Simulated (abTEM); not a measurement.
# Simulated microscope pictures of TaSe₂ along [100]

TaSe₂ in the trigonal space group P3̄m1, with a = 3.465 Å and c = 7.192 Å. Multislice simulation (abTEM) with 300 keV electrons focused to a probe of 18 mrad half-angle, through 28 Å of crystal along [100], averaged over 2 snapshots of vibrating atoms. The potential is that of free atoms plus the change by bonding from a PBE density from GPAW (a 450 eV cutoff and 6 × 6 × 3 k-points). Columns that are equal by symmetry are averaged.

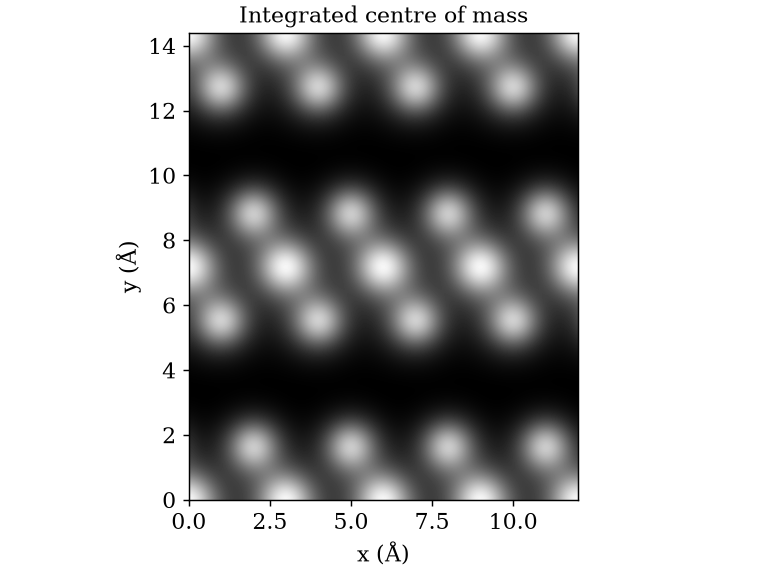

The integrated centre-of-mass signal is built from the deflection of the beam and is bright on the atoms; here the Ta column is the brightest and Se the faintest of the columns.

Cost of the run (abTEM, STEM image, TaSe2): 19 s of wall time on 1 thread of Intel Xeon Platinum 8559C (Emerald Rapids), shared host.
